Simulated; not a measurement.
# Bands of honeycomb GeS monolayer along high-symmetry lines

Honeycomb GeS monolayer; a = 3.469 Å in the plane. These bands were calculated with the PBE functional (a plane-wave cutoff of 420 eV and 18 × 18 × 1 k-points). Zero is the top of the valence band.

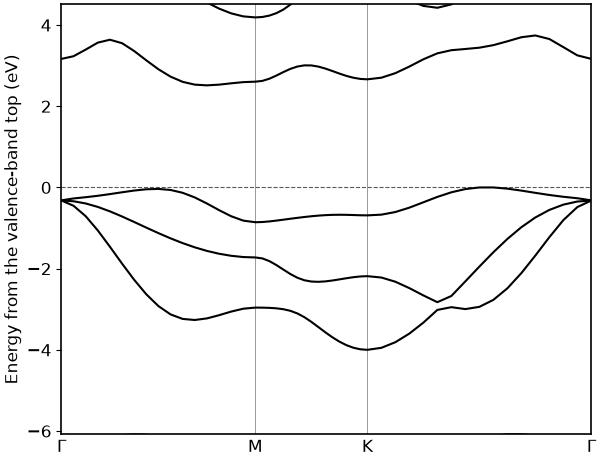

**Where on the path does the valence band peak?** Between Γ and K (about 44 % of the way from Γ).

**Where is the bottom of the conduction band?** Between M and Γ (about 25 % of the way from M).

**Is the gap on this path direct, and how large is it?** Indirect, 2.51 eV; the smallest vertical gap is 2.73 eV.

PBE as a rule gives too small a gap, so the measured one is probably larger. Spin–orbit coupling isn't included.

Measured cost: 7.2 s on 2 threads of Intel Xeon Platinum 8488C (Sapphire Rapids), shared host (SCF, bands and DOS, PBE-D3(BJ), GeS, 2 atoms, k-mesh 18×18×1, cutoff 420 eV).
